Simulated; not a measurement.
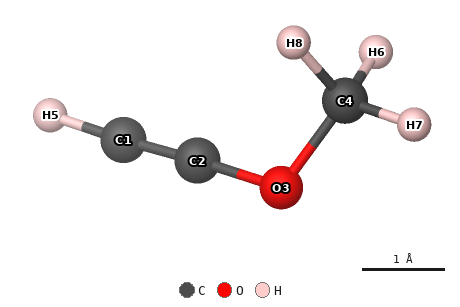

This is the input geometry for a relaxation of C₃H₄O (coarse preliminary run). The picture is a ball-and-stick view, seen at a tilt.

The start comes from a force field.

The calculation used RKS PBE-D4/def2-SVP.

The input:
```yaml
crystal:
  periodic: [false, false, false]
  atoms:
    - {symbol: C, position_ang: [0.317700, 1.548200, -1.272500]}
    - {symbol: C, position_ang: [0.482000, 0.528100, -0.770100]}
    - {symbol: O, position_ang: [0.706000, -0.647500, -0.221200]}
    - {symbol: C, position_ang: [-0.151400, -0.932700, 0.790200]}
    - {symbol: H, position_ang: [0.084900, 2.527200, -1.763100]}
    - {symbol: H, position_ang: [-0.199900, -0.179600, 1.592900]}
    - {symbol: H, position_ang: [0.045700, -1.915200, 1.231700]}
    - {symbol: H, position_ang: [-1.192800, -0.985800, 0.356300]}
basis:
  gaussian: {orbitals: def2-SVP}
hamiltonian: {xc: pbe, dispersion: d4}
relax: {f_tol: 0.03, max_steps: 200}
```

Command:
```bash
dft run in.yaml --threads 2 --pin off --events-out ev --progress --plain --max-ram 32768MiB --backend cpu
```

**Where does the relaxation end?**

The energy falls by 12.1 kcal/mol in 4 geometry steps. Largest force component: 9.3 eV/Å at the start, 0.021 eV/Å at the end. H5 moves most after the best rigid fit: 0.12 Å. Largest moves by element: H 0.12 Å, C 0.10 Å, O 0.05 Å. Near-neighbour distances that change, for instance: O3–C4 1.356 → 1.440 Å, C1–C2 1.149 → 1.224 Å, C1–H5 1.120 → 1.079 Å, C4–H8 1.129 → 1.110 Å. Among the angles between lasting bonds that change: O3–C4–H7 112.1° → 106.4°, O3–C4–H6 115.3° → 110.6°, H7–C4–H8 106.2° → 109.9°.

The structure at the end:

```xyz
8

C     0.3086    1.6266   -1.3399
C     0.4824    0.5526   -0.7803
O     0.7023   -0.5963   -0.2090
C    -0.2213   -0.9723    0.8303
H     0.1628    2.5701   -1.8420
H    -0.2074   -0.2270    1.6526
H     0.1163   -1.9545    1.2069
H    -1.2515   -1.0565    0.4257
```

The end point in the same view:

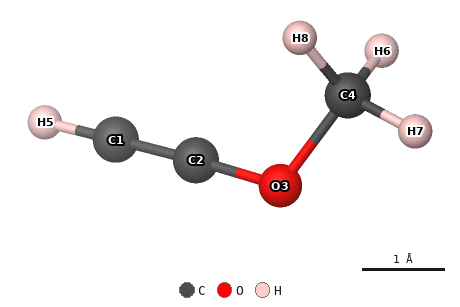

The run behind this (8 atoms in its input) took 16 s (wall time) on 2 threads (processor not recorded). The program was a development build.
